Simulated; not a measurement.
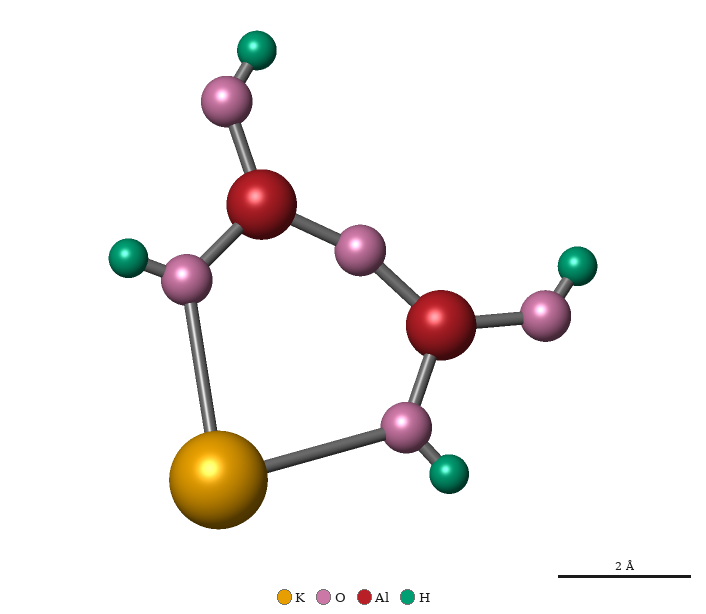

Figure made from data computed with an electronic-structure code.

The picture shows a molecular structure as a ball-and-stick model.

Charge +1, singlet. Geometry: a pair of rigid molecules at a changed separation.

What does the picture show?

Formula Al2H4KO5(+). All atoms lie on one plane. Coordination, clear cases only: 1 K bent; 2 O bent; 2 Al trigonal planar; 2 O trigonal planar.

The PBE-D4/def2-TZVPPD run behind this (12 atoms in its input) took 10 s of wall time on one NVIDIA H100 GPU, with 2 threads (processor not recorded). The GPU was shared with other jobs. The program was a development build.
